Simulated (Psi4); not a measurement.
**PBE/6-31G(d) (spherical functions, sweep point 3) run of CuPH4 (Cu(PH3)H)**

Aim: the vertical ionisation energy of CuPH4 (Cu(PH3)H) at PBE/6-31G* (spherical functions, sweep point 3), from 2 runs. Input form: a Python script.

Program for the calculation: Psi4 1.11.

## (1) The structure to begin with

CuPH4 has 6 atoms, charge 0, and is taken as a singlet. As SMILES, `[H][Cu]<-[PH3]`. The shape comes from GFN2-xTB, which is rough for such elements, and wasn't checked as a minimum.

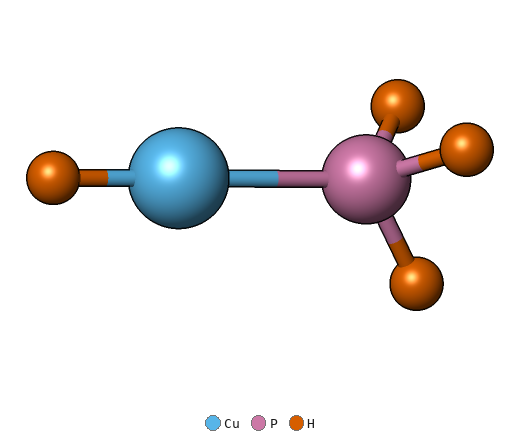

The structure, seen from a chosen angle (copper blue, phosphorus pink, hydrogen orange).

## (2) A single-point energy at PBE/6-31G(d) (spherical functions, sweep point 3)

The input, run.py:

```python
import psi4

psi4.set_memory('1600 MB')
psi4.set_num_threads(1)
psi4.set_output_file('output.dat', False)

mol = psi4.geometry("""
Cu     0.00459203     0.02186413    -3.03159314
P      0.00389284     0.00260782     1.18899678
H      1.44548931    -1.70583688     2.54718074
H     -2.18903985    -0.42286401     2.55101688
H      0.73943094     2.08238370     2.58994524
H     -0.00436527     0.02184523    -5.84554651
units au
symmetry c1
""")

psi4.set_options({
    'puream': True,
    'scf_type': 'pk',
    'dft_radial_points': 35,
    'dft_spherical_points': 110,
})

e_tot, wfn = psi4.energy('pbe/6-31G*', molecule=mol, return_wfn=True)
print('E =', round(e_tot, 9))
for k, v in sorted(psi4.core.scalar_variables().items()):
    print(f'{k:45s} {v:18.10f}')
```

Command:

```console
$ python run.py
```

output.dat:

```text
[...]
  Running in c1 symmetry.
[...]
  Nuclear repulsion =  148.284566533657596
[...]
  Multiplicity = 1
[...]
  Nalpha       = 24
  Nbeta        = 24
[...]
    Number of basis functions: 60
[...]
   @RKS iter   1: -1980.36032779152220    1.05678e+00   5.54923e-02 DIIS/ADIIS
[...]
   @RKS iter  12: -1983.49273989765015   -4.20323e-09   2.46836e-07 DIIS
[...]
    Orbital Energies [Eh]
    ---------------------
    Doubly Occupied:
       1A   -321.472293     2A    -76.328751     3A    -38.263089
       4A    -33.565874     5A    -33.550797     6A    -33.550760
       7A     -6.341324     8A     -4.558050     9A     -4.558047
      10A     -4.554384    11A     -4.069502    12A     -2.623421
      13A     -2.594637    14A     -2.594574    15A     -0.636283
      16A     -0.388327    17A     -0.388071    18A     -0.344024
      19A     -0.235357    20A     -0.166625    21A     -0.165130
      22A     -0.165006    23A     -0.136914    24A     -0.136802
[...]
  @RKS Final Energy: -1983.49273989765015
   => Energetics <=
    Nuclear Repulsion Energy =            148.2845665336575962
    One-Electron Energy =               -3056.4909017620234408
    Two-Electron Energy =                1016.2403790395230772
    DFT Exchange-Correlation Energy =     -91.5267837088074003
    Empirical Dispersion Energy =           0.0000000000000000
    VV10 Nonlocal Energy =                  0.0000000000000000
    Total Energy =                      -1983.4927398976501536
[...]
 Multipole Moments:
 ------------------------------------------------------------------------------------
     Multipole            Electronic (a.u.)      Nuclear  (a.u.)        Total (a.u.)
 ------------------------------------------------------------------------------------
 L = 1.  Multiply by 2.5417464519 to convert [e a0] to [Debye]
 Dipole X            :          0.0160662           -0.0134622            0.0026040
 Dipole Y            :          0.0494036           -0.0531562           -0.0037526
 Dipole Z            :         -4.6033754            6.3051960            1.7018206
 Magnitude           :                                                    1.7018267
[...]
```

The script printed:

```text
E = -1983.492739898
CURRENT ENERGY                                  -1983.4927398977
CURRENT REFERENCE ENERGY                        -1983.4927398977
DD SOLVATION ENERGY                                 0.0000000000
DFT FUNCTIONAL TOTAL ENERGY                     -1983.4927398977
DFT TOTAL ENERGY                                -1983.4927398977
DFT VV10 ENERGY                                     0.0000000000
DFT XC ENERGY                                     -91.5267837088
GRID ELECTRONS ALPHA                               24.0008385320
GRID ELECTRONS BETA                                24.0008385320
GRID ELECTRONS TOTAL                               48.0016770640
NUCLEAR REPULSION ENERGY                          148.2845665337
ONE-ELECTRON ENERGY                             -3056.4909017620
PCM POLARIZATION ENERGY                             0.0000000000
PE ENERGY                                           0.0000000000
SCF ITERATION ENERGY                            -1983.4927398977
SCF ITERATIONS                                     12.0000000000
SCF TOTAL ENERGY                                -1983.4927398977
TWO-ELECTRON ENERGY                              1016.2403790395
XC GRID RADIAL POINTS                              35.0000000000
XC GRID SPHERICAL POINTS                          110.0000000000
XC GRID TOTAL POINTS                            22620.0000000000
```

It took 2.5 s on 1 thread of Intel Xeon Platinum 8488C (Sapphire Rapids), shared host; peak memory 0.27 GiB.

## (3) The doublet cation at the same level

The input, calc.py:

```python
import psi4

psi4.set_memory(1600000000)
psi4.set_num_threads(1)
psi4.core.set_output_file('output.dat', False)

geom = psi4.geometry("""
1 2
Cu     0.00459203     0.02186413    -3.03159314
P      0.00389284     0.00260782     1.18899678
H      1.44548931    -1.70583688     2.54718074
H     -2.18903985    -0.42286401     2.55101688
H      0.73943094     2.08238370     2.58994524
H     -0.00436527     0.02184523    -5.84554651
units au
symmetry c1
""")

psi4.set_options({
    'reference': 'uks',
    'puream': True,
    'scf_type': 'pk',
    'dft_radial_points': 35,
    'dft_spherical_points': 110,
    'maxiter': 150,
})

E, wfn = psi4.energy('pbe/6-31G*', return_wfn=True)
print('E =', round(E, 9))
for k, v in sorted(psi4.core.scalar_variables().items()):
    print(f'{k:45s} {v:18.10f}')
```

Command:

```console
$ python calc.py
```

output.dat:

```text
[...]
  Running in c1 symmetry.
[...]
  Nuclear repulsion =  148.284566533657596
[...]
  Multiplicity = 2
[...]
  Nalpha       = 24
  Nbeta        = 23
[...]
    Number of basis functions: 60
[...]
   @UKS iter   1: -1979.75126456043472    1.66584e+00   5.56793e-02 DIIS/ADIIS
[...]
   @UKS iter  14: -1983.20040919764006   -3.57966e-08   8.24459e-07 DIIS
[...]
   @S^2 Observed:                7.506961755E-01
[...]
    Orbital Energies [Eh]
    ---------------------
    Alpha Occupied:
       1A   -321.785068     2A    -76.522817     3A    -38.580051
       4A    -33.890016     5A    -33.862241     6A    -33.862217
       7A     -6.539563     8A     -4.755581     9A     -4.755577
      10A     -4.753160    11A     -4.393134    12A     -2.962265
      13A     -2.909434    14A     -2.909379    15A     -0.832665
      16A     -0.591434    17A     -0.578753    18A     -0.578544
      19A     -0.506937    20A     -0.475384    21A     -0.475345
      22A     -0.467580    23A     -0.449210    24A     -0.449096
    Alpha Virtual:
      25A     -0.257257    26A     -0.257018    27A     -0.211471
[...]
  @UKS Final Energy: -1983.20040919764006
   => Energetics <=
    Nuclear Repulsion Energy =            148.2845665336575962
    One-Electron Energy =               -3043.7596190432614094
    Two-Electron Energy =                1003.5491731938593603
    DFT Exchange-Correlation Energy =     -91.2745298818956314
    Empirical Dispersion Energy =           0.0000000000000000
    VV10 Nonlocal Energy =                  0.0000000000000000
    Total Energy =                      -1983.2004091976400559
[...]
 Multipole Moments:
 ------------------------------------------------------------------------------------
     Multipole            Electronic (a.u.)      Nuclear  (a.u.)        Total (a.u.)
 ------------------------------------------------------------------------------------
 L = 1.  Multiply by 2.5417464519 to convert [e a0] to [Debye]
 Dipole X            :          0.0141101           -0.0134622            0.0006479
 Dipole Y            :          0.0497773           -0.0531562           -0.0033789
 Dipole Z            :         -5.4240523            6.3051960            0.8811437
 Magnitude           :                                                    0.8811505
[...]
```

The script printed:

```text
E = -1983.200409198
CURRENT ENERGY                                  -1983.2004091976
CURRENT REFERENCE ENERGY                        -1983.2004091976
DD SOLVATION ENERGY                                 0.0000000000
DFT FUNCTIONAL TOTAL ENERGY                     -1983.2004091976
DFT TOTAL ENERGY                                -1983.2004091976
DFT VV10 ENERGY                                     0.0000000000
DFT XC ENERGY                                     -91.2745298819
GRID ELECTRONS ALPHA                               24.0008667863
GRID ELECTRONS BETA                                23.0008483416
GRID ELECTRONS TOTAL                               47.0017151279
NUCLEAR REPULSION ENERGY                          148.2845665337
ONE-ELECTRON ENERGY                             -3043.7596190433
PCM POLARIZATION ENERGY                             0.0000000000
PE ENERGY                                           0.0000000000
SCF ITERATION ENERGY                            -1983.2004091976
SCF ITERATIONS                                     14.0000000000
SCF TOTAL ENERGY                                -1983.2004091976
TWO-ELECTRON ENERGY                              1003.5491731939
XC GRID RADIAL POINTS                              35.0000000000
XC GRID SPHERICAL POINTS                          110.0000000000
XC GRID TOTAL POINTS                            22620.0000000000
```

Run time: 2.9 s. Hardware: 1 thread of Intel Xeon Platinum 8488C (Sapphire Rapids), shared host; peak memory 0.27 GiB.

## (4) What came out

Level: PBE/6-31G* (spherical functions, sweep point 3).

| quantity | value |
| --- | --- |
| singlet CuPH4: total energy | -1983.49274 Eh |
| singlet CuPH4: dipole moment | 4.33 D |
| singlet CuPH4: HOMO energy | -3.72 eV |
| singlet CuPH4: LUMO energy | -1.33 eV |
| singlet CuPH4: HOMO–LUMO gap | 2.39 eV |
| doublet cation: total energy | -1983.20041 Eh |
| doublet cation: HOMO energy (highest over α and β) | -11.81 eV |
| doublet cation: LUMO energy (lowest over α and β) | -11.59 eV |
| doublet cation: ⟨S²⟩ | 0.751 |
| vertical ionisation energy (to the doublet cation) | 7.955 eV |

The vertical ionisation energy comes to 7.95 eV (768 kJ/mol). The negative HOMO energy of the first species, 3.72 eV, lies 4.23 eV below that difference.
